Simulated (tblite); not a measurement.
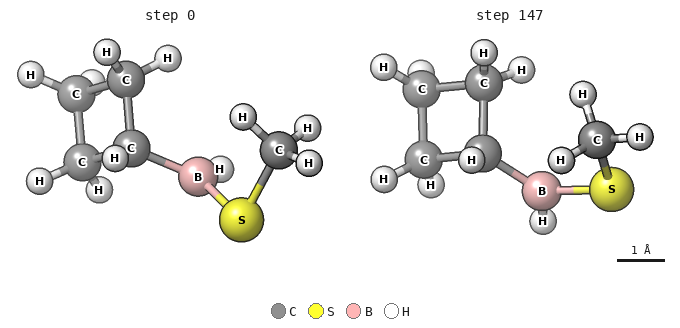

The structure of C$_{5}$H$_{11}$BS before (left) and after (right) a relaxation, at one scale.

Style: ball-and-stick. Shown at a tilt.

All numbers below come from GFN2-xTB geometry optimisation, gas phase in tblite. 

Summarise the run.

An H atom moves most after the best rigid fit: 1.67 Å. By element the largest moves are H 1.67 Å, S 1.15 Å, C 0.54 Å, B 0.41 Å. Near-neighbour distances that change, for instance: B–S 1.875 → 1.758 Å, C–H 1.120 → 1.084 Å, C–C 1.518 → 1.546 Å, C–C 1.531 → 1.557 Å. Bond angles that change, for instance: C–S–B 93.8° → 105.3°, S–B–H 120.1° → 114.4°, H–C–H 114.1° → 108.6°. Groups turn about B–S by about 90°, B–C by about 50°. Over 147 geometry steps the energy falls by 0.986 eV. Cost: 0.95 s on 1 thread of Arm Neoverse V1 (shared host).
